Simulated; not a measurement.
## HfHS2: single-point calculation

The run: single-point calculation of HfHS2 (slab, 4 atoms in the cell). Method and program: DFT, LDA, dispersion d3bj, plane waves, PAW, PAW set soft_1, spin-polarised.

Figures and captions count atoms from 1; the log counts them from 0 in places.

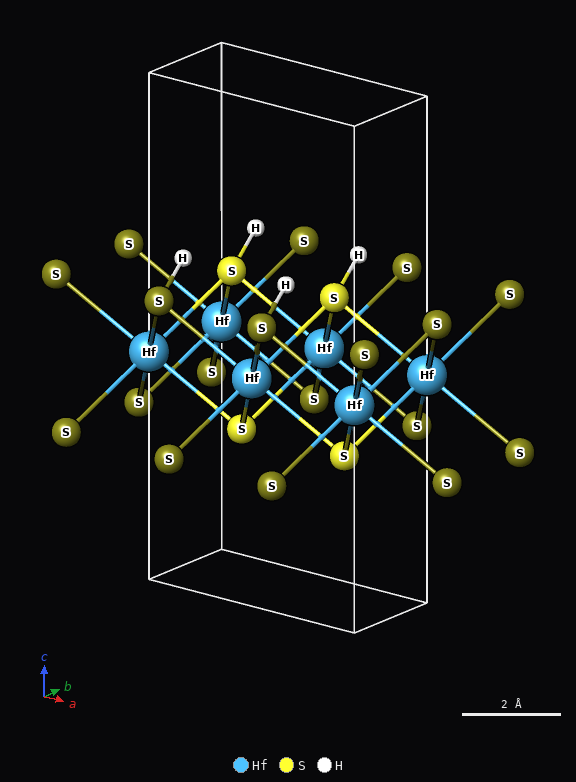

Fig. 1: The structure as given in the input (ball-and-stick view of the 2 × 1 repeat of the cell, with the vacuum cut short, seen slightly off an axis; neighbours outside the cell are drawn fainter). An atom can appear more than once, as a periodic image.

The input:
```yaml
crystal:
  lattice:
    - [3.6184393595, 0.0, 0.0]
    - [-1.8092196798, 3.1336604074, 0.0]
    - [0.0, 0.0, 18.4110910432]
  atoms:
    - { symbol: Hf, position: [0.0, 0.0, 0.2963184261] }
    - { symbol: S, position: [0.3333333333, 0.6666666667, 0.3753765069] }
    - { symbol: S, position: [0.6666666667, 0.3333333333, 0.2172603454] }
    - { symbol: H, position: [0.3333333333, 1.0, 0.4125622903], spin: 1.0 }
basis:
  ecutwfc: 420
kpoints:
  mp_grid: { grid: [9, 9, 1] }
hamiltonian:
  xc: lda
  pseudopotentials: { kind: paw, paw: { folder: soft_1 } }
  dispersion: d3bj
scf:
  occupations: { method: gaussian, width: 0.05 }
output:
  forces: true
  eigenvalues: true
magnetization:
  spin_polarized: true
efield:
  axis: 3
  dipole_correction: true
  ramp_width: 0.04
```

Machine: 1 thread of Arm Neoverse V1, 24 GiB of memory available, shared host.

Launch command:
```bash
dft run input.yaml --threads 1 --pin off --max-ram 3072MiB --backend cpu --events-out ev --progress --plain --runs-dir out
```

What the program printed:
```
Warning: [file] the record states the generating functional pbe (its physics header spells it `PBE`), which answers neither for hamiltonian.xc's functional nor for the lda family's — results may be inconsistent (PPs are generated against a specific XC)
Warning: [file] the record states the generating functional pbe (its physics header spells it `PBE`), which answers neither for hamiltonian.xc's functional nor for the lda family's — results may be inconsistent (PPs are generated against a specific XC)
Warning: [file] the record states the generating functional pbe (its physics header spells it `PBE`), which answers neither for hamiltonian.xc's functional nor for the lda family's — results may be inconsistent (PPs are generated against a specific XC)
Warning: the engine holds no damping parameters fitted to this dispersion correction and functional, so the run takes those fitted to pbe (hamiltonian.dispersion, under Limitations)
Engine: dft, aarch64-unknown-linux-gnu
Pseudopotentials: kind: paw
Pseudopotential: Hf, paw, valence charge 26, recommended cutoff 420 eV (normal), [file]
Pseudopotential: S, paw, valence charge 6, recommended cutoff 420 eV (normal), [file]
Pseudopotential: H, paw, valence charge 1, recommended cutoff 420 eV (normal), [file]
Functional definition: SPW92
  exchange = slater_x
  correlation = pw_c
Crystal: 4 atoms, lattice volume = 208.763 Å³
Basis set: ecut = 420 eV, 4045 PW (Γ)
Bands: 24, of which v1, the nominal top of the filled ones, is band 20 counted from 1 (19 counted from 0)
Symmetry: 1 space group operations
k-points: 41 of 81 (time reversal used)
Non-local potential: Hf, projectors of the file, l = 0: 3, l = 1: 2, l = 2: 2, l = 3: 3
Non-local potential: S, projectors of the file, l = 0: 2, l = 1: 2, l = 2: 1
Non-local potential: H, projectors of the file, l = 0: 2, l = 1: 1
PAW form: soft (Blöchl's): semilocal exchange-correlation on the pseudo side does not see the compensation charge
PAW frozen core: Hf, regenerated for the run's functional, and the local potential with it (the file was generated under x = pbe(κ = 0.804, μ = 0.2195149727645171), c = pbe(β = 0.06672455060314922))
PAW frozen core: S, regenerated for the run's functional, and the local potential with it (the file was generated under x = pbe(κ = 0.804, μ = 0.2195149727645171), c = pbe(β = 0.06672455060314922))
PAW one-centre angular grid: Hf, 590 points (default); XC on 64 Gauss nodes
PAW one-centre angular grid: S, 110 points (default); XC on 64 Gauss nodes
PAW one-centre angular grid: H, 110 points (default); XC on 64 Gauss nodes
Initial density: superposition of atomic densities (neutral atoms: chi_scale 0, normalization atom)
Starting moments: Σ|m| = 1 μB on 1 of 4 sites
Initial wavefunctions: pseudopotential atomic-orbital guess
Functional: x = slater, c = lda
SCF iter   1: F=—  HF=-17236.399595 eV  |F-HF|=—  |Δ(HF+E_count)|=         —  Δρ=1.82e-2 (↑1.74e-2 ↓1.82e-2)  dr2=3.15e0  dr2_m=2.87e-1  M=0.179 μB ∫|m|=0.270 μB  β_m=0.30  ethr=3.10e-3  p=-0.000 e·Å  D=-1.49e-6 V/Å  ΔV_dip=0.00 eV  dr2_dipole=4.12e-1  V_vac-E_F(+/−)=5.66/5.66 eV  ⟨swp⟩=10.4  Hψ=12326  notcnv=0
efield: sawtooth ramp at fractional position 0.7949 (placed from the atoms, in the widest stretch of the axis that holds none; the zero of the levels goes with the place), width 0.0400; the density the first Hamiltonian is built on has a dipole p = -0.000 e·Å; the dipole correction subtracts the counter field D = -1.49e-6 V/Å, which shifts the + side's vacuum level by +0.00 eV against the − side's; the planar-averaged density in the ramp window peaks in size at 4.1e-6 e/Å³
preconditioner: auto → LDOS  [metal: Δε(μ)=0.008 eV  Ē_g=11.687 eV  σ=0.050 eV  W_gap=0.09  n_scr=30 (ndim 8)  ℏωp=14.3 eV  f_vac=0.643  D(μ)=2.35/eV (n_scr^D=8)]
spin=Collinear: LDOS preconditioning applied to the charge; magnetization (m = ρ↑ − ρ↓) channel mixes plain (no charge-response kernel on spin).
SCF iter   2: F=—  HF=-17236.119440 eV  |F-HF|=—  |Δ(HF+E_count)|=   2.80e-1  Δρ=1.31e-2 (↑1.23e-2 ↓1.31e-2)  dr2=1.45e0  dr2_m=1.68e-1  M=0.145 μB ∫|m|=0.216 μB  β_m=0.30  ethr=3.10e-3  p=0.028 e·Å  D=2.39e-2 V/Å  ΔV_dip=-0.44 eV  dr2_dipole=2.50e-1  V_vac-E_F(+/−)=4.94/5.38 eV  ⟨swp⟩=2.3  Hψ=3372  notcnv=0  defer=25  κ⁻¹=1.0e0(r=1)
SCF iter   3: F=—  HF=-17235.929431 eV  |F-HF|=—  |Δ(HF+E_count)|=   1.90e-1  Δρ=8.06e-3 (↑8.02e-3 ↓8.06e-3)  dr2=2.15e-1  dr2_m=9.50e-2  M=0.130 μB ∫|m|=0.183 μB  β_m=0.30  ethr=3.10e-3  p=0.093 e·Å  D=8.06e-2 V/Å  ΔV_dip=-1.48 eV  dr2_dipole=3.95e-2  V_vac-E_F(+/−)=3.61/5.09 eV  ⟨swp⟩=3.4  Hψ=3552  notcnv=0  defer=25  κ⁻¹=1.1e-2(r=2)
SCF iter   4: F=—  HF=-17235.958472 eV  |F-HF|=—  |Δ(HF+E_count)|=   2.90e-2  Δρ=5.59e-3 (↑5.59e-3 ↓5.42e-3)  dr2=8.46e-3  dr2_m=5.54e-2  M=0.100 μB ∫|m|=0.145 μB  β_m=0.30  ethr=5.51e-4  p=0.139 e·Å  D=1.20e-1 V/Å  ΔV_dip=-2.21 eV  dr2_dipole=6.79e-5  V_vac-E_F(+/−)=3.13/5.35 eV  ⟨swp⟩=3.4  Hψ=3755  notcnv=0  defer=25  κ⁻¹=2.0e-3(r=3)
SCF iter   5: F=—  HF=-17235.992655 eV  |F-HF|=—  |Δ(HF+E_count)|=   3.42e-2  Δρ=4.22e-3 (↑4.22e-3 ↓4.19e-3)  dr2=3.58e-3  dr2_m=3.26e-2  M=0.080 μB ∫|m|=0.116 μB  β_m=0.30  ethr=2.17e-5  p=0.139 e·Å  D=1.20e-1 V/Å  ΔV_dip=-2.21 eV  dr2_dipole=3.21e-5  V_vac-E_F(+/−)=3.16/5.37 eV  ⟨swp⟩=2.0  Hψ=3420  notcnv=0  defer=25  κ⁻¹=6.5e-4(r=4)
SCF iter   6: F=—  HF=-17236.013021 eV  |F-HF|=—  |Δ(HF+E_count)|=   2.04e-2  Δρ=3.20e-3 (↑3.14e-3 ↓3.20e-3)  dr2=3.41e-4  dr2_m=1.91e-2  M=0.067 μB ∫|m|=0.095 μB  β_m=0.30  ethr=9.17e-6  p=0.139 e·Å  D=1.20e-1 V/Å  ΔV_dip=-2.21 eV  dr2_dipole=1.66e-6  V_vac-E_F(+/−)=3.19/5.40 eV  ⟨swp⟩=2.0  Hψ=3435  notcnv=0  defer=25  κ⁻¹=8.0e-5(r=5)
SCF iter   7: F=—  HF=-17236.024728 eV  |F-HF|=—  |Δ(HF+E_count)|=   1.17e-2  Δρ=2.47e-3 (↑2.39e-3 ↓2.47e-3)  dr2=1.45e-4  dr2_m=1.13e-2  M=0.055 μB ∫|m|=0.077 μB  β_m=0.42  ethr=8.75e-7  p=0.139 e·Å  D=1.20e-1 V/Å  ΔV_dip=-2.21 eV  dr2_dipole=2.15e-6  V_vac-E_F(+/−)=3.20/5.42 eV  ⟨swp⟩=3.0  Hψ=3568  notcnv=0  defer=25
Mixer restart at iter 7: flushing history
spin-set hold released at iteration 7 (site moments contracting): the magnetisation degrees of freedom join the quasi-Newton model from the next iteration; the mixer history was flushed
SCF iter   8: F=—  HF=-17236.033744 eV  |F-HF|=—  |Δ(HF+E_count)|=   9.02e-3  Δρ=1.68e-3 (↑1.60e-3 ↓1.68e-3)  dr2=1.39e-4  dr2_m=5.12e-3  M=0.042 μB ∫|m|=0.058 μB  β_m=0.61  ethr=3.71e-7  p=0.139 e·Å  D=1.20e-1 V/Å  ΔV_dip=-2.21 eV  dr2_dipole=6.28e-6  V_vac-E_F(+/−)=3.21/5.42 eV  ⟨swp⟩=3.0  Hψ=4063  notcnv=0  defer=25
density mixer auto → msr1: a metal under ldos (density of states about μ 0.68 of a free-electron gas's, 30 screened modes)
SCF iter   9: F=—  HF=-17236.041362 eV  |F-HF|=—  |Δ(HF+E_count)|=   7.62e-3  Δρ=1.49e-4 (↑1.49e-4 ↓1.32e-4)  dr2=1.63e-5  dr2_m=3.49e-5  M=0.011 μB ∫|m|=0.013 μB  β_m=0.74  ethr=3.57e-7  p=0.138 e·Å  D=1.20e-1 V/Å  ΔV_dip=-2.20 eV  dr2_dipole=5.45e-7  V_vac-E_F(+/−)=3.23/5.43 eV  ⟨swp⟩=4.0  Hψ=5234  notcnv=0  defer=22
SCF iter  10: F=—  HF=-17236.041417 eV  |F-HF|=—  |Δ(HF+E_count)|=   5.51e-5  Δρ=6.39e-5 (↑6.39e-5 ↓5.40e-5)  dr2=6.38e-6  dr2_m=5.69e-6  M=0.006 μB ∫|m|=0.007 μB  β_m=0.81  ethr=4.18e-8  p=0.138 e·Å  D=1.20e-1 V/Å  ΔV_dip=-2.20 eV  dr2_dipole=7.32e-7  V_vac-E_F(+/−)=3.23/5.43 eV  ⟨swp⟩=2.4  Hψ=4074  notcnv=0  defer=19
SCF iter  11: F=—  HF=-17236.041429 eV  |F-HF|=—  |Δ(HF+E_count)|=   1.16e-5  Δρ=2.81e-5 (↑2.81e-5 ↓2.01e-5)  dr2=1.63e-6  dr2_m=8.59e-7  M=0.003 μB ∫|m|=0.003 μB  β_m=0.78  ethr=1.64e-8  p=0.138 e·Å  D=1.19e-1 V/Å  ΔV_dip=-2.20 eV  dr2_dipole=5.75e-8  V_vac-E_F(+/−)=3.23/5.43 eV  ⟨swp⟩=2.5  Hψ=4138  notcnv=0  defer=19
SCF iter  12: F=—  HF=-17236.041429 eV  |F-HF|=—  |Δ(HF+E_count)|=   6.48e-7  Δρ=1.54e-5 (↑1.54e-5 ↓1.31e-5)  dr2=1.88e-7  dr2_m=3.38e-7  M=0.002 μB ∫|m|=0.002 μB  β_m=0.82  ethr=4.19e-9  p=0.138 e·Å  D=1.19e-1 V/Å  ΔV_dip=-2.20 eV  dr2_dipole=1.84e-8  V_vac-E_F(+/−)=3.23/5.43 eV  ⟨swp⟩=2.0  Hψ=3550  notcnv=0  defer=19
SCF iter  13: F=—  HF=-17236.041430 eV  |F-HF|=—  |Δ(HF+E_count)|=   6.50e-7  Δρ=5.97e-6 (↑5.97e-6 ↓5.94e-6)  dr2=9.25e-8  dr2_m=5.11e-8  M=0.001 μB ∫|m|=0.001 μB  β_m=0.79  ethr=2.56e-10  p=0.138 e·Å  D=1.19e-1 V/Å  ΔV_dip=-2.20 eV  dr2_dipole=4.27e-9  V_vac-E_F(+/−)=3.23/5.43 eV  ⟨swp⟩=10.9  Hψ=11323  notcnv=0
SCF iter  14: F=—  HF=-17236.041430 eV  |F-HF|=—  |Δ(HF+E_count)|=   1.05e-7  Δρ=1.73e-6 (↑1.46e-6 ↓1.73e-6)  dr2=6.15e-9  dr2_m=3.80e-9  M=0.000 μB ∫|m|=0.000 μB  β_m=0.79  ethr=2.37e-10  p=0.138 e·Å  D=1.19e-1 V/Å  ΔV_dip=-2.20 eV  dr2_dipole=7.55e-11  V_vac-E_F(+/−)=3.23/5.43 eV  ⟨swp⟩=5.6  Hψ=8016  notcnv=0
SCF iter  15: F=—  HF=-17236.041430 eV  |F-HF|=—  |Δ(HF+E_count)|=   7.09e-9  Δρ=6.02e-7 (↑4.11e-7 ↓6.02e-7)  dr2=1.23e-9  dr2_m=3.16e-10  M=0.000 μB ∫|m|=0.000 μB  β_m=0.84  ethr=1.58e-11  p=0.138 e·Å  D=1.19e-1 V/Å  ΔV_dip=-2.20 eV  dr2_dipole=1.03e-10  V_vac-E_F(+/−)=3.23/5.43 eV  ⟨swp⟩=4.0  Hψ=5927  notcnv=0
iter 16 did not close the SCF: its close was put off for the exchange–correlation potential of the local minority spin (scf_convergence_deferred on its scf_iter line)
SCF iter  16: F=-17236.041430 eV  HF=-17236.041430 eV  |F-HF|=1.96e-10  |Δ(HF+E_count)|=  9.46e-10  Δρ=2.49e-7 (↑1.82e-7 ↓2.49e-7)  dr2=3.55e-10  dr2_m=2.48e-11  M=0.000 μB ∫|m|=0.000 μB  β_m=0.76  ethr=3.16e-12  p=0.138 e·Å  D=1.19e-1 V/Å  ΔV_dip=-2.20 eV  dr2_dipole=6.32e-12  V_vac-E_F(+/−)=3.23/5.43 eV  ⟨swp⟩=3.0  Hψ=5228  notcnv=0
SCF iter  17: F=-17236.041430 eV  HF=-17236.041430 eV  |F-HF|=4.73e-11  |Δ(HF+E_count)|=  1.82e-11  Δρ=6.14e-8 (↑4.82e-8 ↓6.14e-8)  dr2=3.42e-11  dr2_m=1.94e-12  M=0.000 μB ∫|m|=0.000 μB  ethr=1.00e-12  p=0.138 e·Å  D=1.19e-1 V/Å  ΔV_dip=-2.20 eV  dr2_dipole=3.62e-12  V_vac-E_F(+/−)=3.23/5.43 eV  ⟨swp⟩=1.0  Hψ=5761  notcnv=0
SCF 1 converged in 17 iterations: F = -17236.041430 eV  dr2 = 3.42e-11
  greatest PAW one-centre occupation: 0.998 electrons in one spin orbital (limit 2), on the Hf atom at site 0 (counted from 0), in its partial waves of l = 3
```

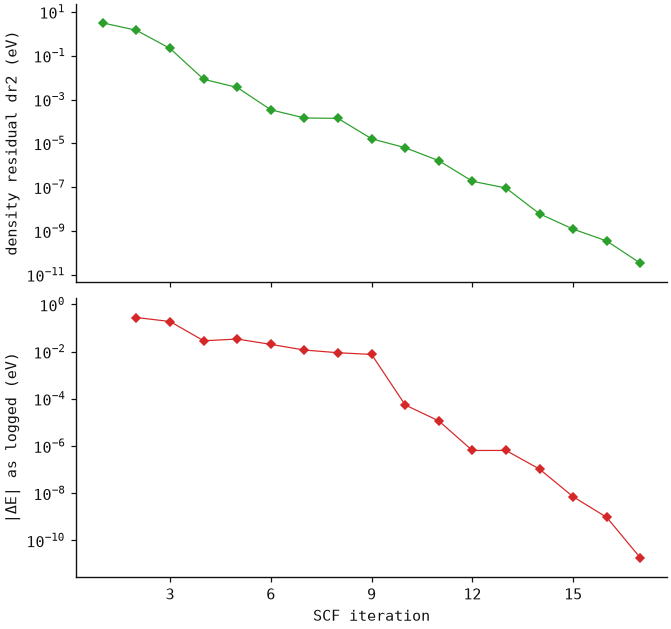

Fig. 2: Convergence of the self-consistent field: density residual dr2 and size of the energy change against the SCF iteration. The residual falls at every step.

```
WARN: the starting moments were not kept: the SCF closed with an absolute magnetisation of 3.9e-6 μB, where they sum to 1 μB in size (1 site). That is at most 0.1 of that sum. Measured as dr2_m measures the in/out step, that magnetisation stands 1.5e-12 eV from none, at or under the dr2_threshold of 1.0e-7 eV: it is no larger than a step whose dr2_m would equal this threshold. The system may hold no moment; this SCF shows only that its start led to no more than that. To try another start: raise the starting moments (crystal.atoms[].spin, magnetization.per_species, magnetization.initial_magnetization, or on a non-collinear deck that types none of these the spinor_matrix: blocks that start its atoms; where the total moment is fixed, keep their sum and leave initial_magnetization as it is; typed ones take the place of any that the run laid by itself, positive ones on a crystal's lanthanoids without a Hubbard term where scf.initial_density.shell_occupations: [] is typed) or, if the notice of its spin-set hold's release reads "site moments contracting" or "site moments show no strong build", lengthen the hold (scf.mixing.spin_hold: { on: { confirm: 4 } }). Each may lead to a state that holds a moment. A second SCF, from the converged charge density, with the starting moments and any scf.initial_density.shell_occupations laid on it anew, would have followed, and was not run: the deck does not ask for one (magnetization.retry_lost_moments is false, the default). To let it run, set magnetization.retry_lost_moments: true and run the deck again, where that key's refused combinations let it; where memory then withholds it, that run's warning says so.
SCF converged after 17 iterations
Magnetization: 0.0000 μB (19.5000 up, 19.5000 down)
Absolute magnetization: 0.0000 μB (∫|ρ↑−ρ↓|, with the PAW one-centre terms)
Spin contamination: 0.0000 ħ² per cell (⟨S²⟩ above its minimum at these occupations)
Per-site moments (μB) at R_I (Å): [(1.1833768001757918e-6, 1.013369378086381), (1.5617902907148348e-8, 0.5720987853065724), (1.2174187143015662e-7, 1.050295035476558), (1.4414830517314167e-8, 0.5720987853065724)]
Free energy (F): -17236.041430 eV
Harris-Foulkes:  -17236.041430 eV  (|F-HF|=4.73e-11)
Internal energy: -17236.038758 eV  (E = F + TS)
E sigma→0 (E₀):  -17236.040094 eV
Entropy (-TS):   -0.002672 eV (-0.668 meV/atom)
Fermi energy:    0.377564 eV
Dipole field:    D = 0.119411 V/Å  (p = 0.137764 e·Å, saw-weighted, corrected)
Work function:   Φ+ = 3.2294 eV   Φ− = 5.4280 eV
Levels:          The Fermi level and band energies are counted from a zero that moves with the ramp; work functions are not
--- Per-component energies (eV) ---
  E_band       = -595.443286
  E_kinetic    = 635.061263
  E_local      = -32168.272045  (includes V_loc(G=0)·N_el)
  E_nonlocal   = 145.249440
  E_hartree    = 15655.393062
  E_xc         = -449.478172
  E_vxc        = -432.267336  (∫ρ·V_xc dr)
  E_paw        = -8608.641642  (= ΣΔE_a)
  E_vpaw       = -87.354368  (= ΣTr[D̂ρ^β])
  E_aug_tail   = -0.000774  (compensation charges beyond the density's cutoff)
  E_efield     = 0.008225  (sawtooth field / dipole correction)
  E_vefield    = 1.355061  (∫n·V_field dr)
  E_ewald      = 7552.649841
  E_disp       = -0.771439  (pairwise vdW)
  E_core_change = 2.763483  (= ΣΔE_core)
  E_smearing   = -0.002672  (= −TS)
  E_closure    = 0.000000  (closes the sum)
  Σ components = -17236.041430   (vs F -17236.041430, Δ=0.00e0)
--- Forces (eV/Å), atoms counted from 1 ---
  atom   1  Hf    -0.65380553    -0.02026399    -1.60494311
  atom   2  S      1.09331114    -0.16264810     0.85817703
  atom   3  S      0.15379345     0.08802517     0.74484836
  atom   4  H     -0.59329958     0.09488864     0.00237735
  max |Σ_I F_I| component: 4.60e-4 eV/Å
--- Band table (eV; the first three rows and the last of 82) ---
  k-point 0 ↑: bands = ["-62.5602", "-31.2533", "-31.1887", "-31.1530", "-15.5669", "-12.9792", "-12.5527", "-12.5454", "-12.5393", "-12.5266", "-12.5210", "-12.5136", "-12.3909", "-7.2611", "-4.8341", "-4.0952", "-2.8829", "-1.8686", "-1.3987", "0.4789", "0.8974", "1.2684", "2.1253", "3.0277"]
  k-point 1 ↑: bands = ["-62.5594", "-31.2501", "-31.2126", "-31.1583", "-15.4659", "-12.9331", "-12.5505", "-12.5447", "-12.5378", "-12.5282", "-12.5231", "-12.5138", "-12.3799", "-7.3184", "-5.0163", "-4.1415", "-2.8459", "-2.1629", "-1.7273", "0.7298", "0.9135", "1.4922", "2.1943", "3.1239"]
  k-point 2 ↑: bands = ["-62.5573", "-31.2814", "-31.2345", "-31.1703", "-15.2051", "-12.8174", "-12.5441", "-12.5431", "-12.5352", "-12.5316", "-12.5271", "-12.5130", "-12.3376", "-7.5795", "-5.2699", "-4.1694", "-3.5041", "-2.2163", "-2.0397", "0.3913", "1.2362", "1.9411", "2.5637", "3.7947"]
  k-point 40 ↓: bands = ["-62.5537", "-31.3479", "-31.2496", "-31.1977", "-14.8867", "-12.6682", "-12.5491", "-12.5413", "-12.5370", "-12.5288", "-12.5208", "-12.5125", "-12.1409", "-7.1727", "-6.0390", "-4.6047", "-3.7910", "-2.9113", "-2.4347", "0.1483", "1.1949", "2.8661", "3.2123", "4.3127"]
```

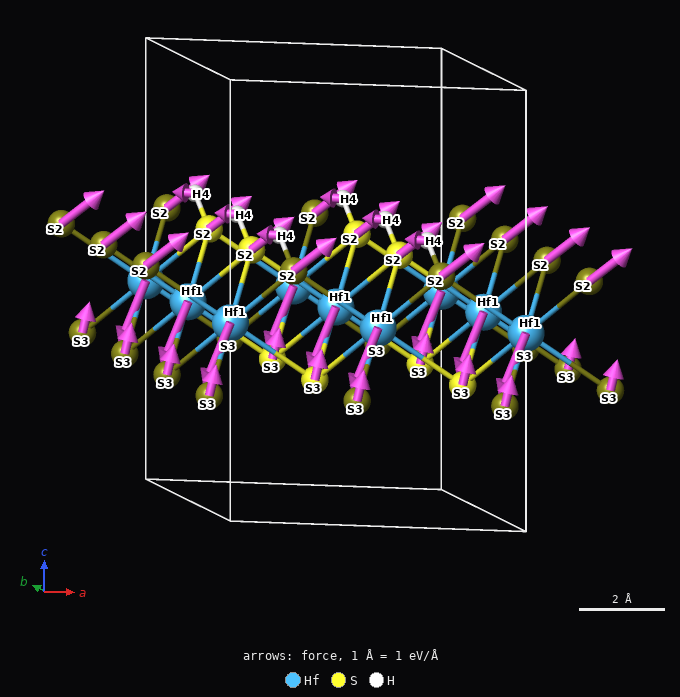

Fig. 3: Forces on the atoms as pink arrows (ball-and-stick view of the 2 × 2 repeat of the cell, with the vacuum cut short, seen slightly off an axis; neighbours outside the cell are drawn fainter; atoms are numbered from 1 in the order of the input). The largest act on Hf1 (1.73 eV/Å); S2 (1.40 eV/Å); S3 (0.77 eV/Å); H4 (0.60 eV/Å). The geometry is not a stationary point of this energy.

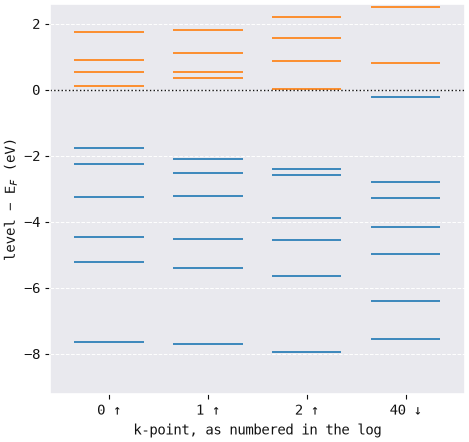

Fig. 4: Kohn–Sham levels near the Fermi level (dotted) at the few k-points that the log prints; levels within 0.02 eV of each other stand side by side. The system is metallic on the full mesh.

Key numbers:

```tsv
quantity	value
outcome	converged
electrons treated	39
free energy	−17236.0414 eV
Fermi energy	0.378 eV
gap on the k-point mesh	none (metallic)
net moment of the cell	0.00 μB
integrated absolute moment	0.00 μB
largest force (length of the vector)	1.733 eV/Å
wall time	63 s
peak memory	0.57 GiB
```

Notes:

Settings chosen away from the usual ones: hamiltonian.xc set to lda (from pbe). Notes on the run: the PAW datasets were made with another functional; some starting moments were not kept; the dispersion correction has no parameters fitted for this combination and takes those fitted for PBE. Spin–orbit coupling is left out, which matters for Hf.
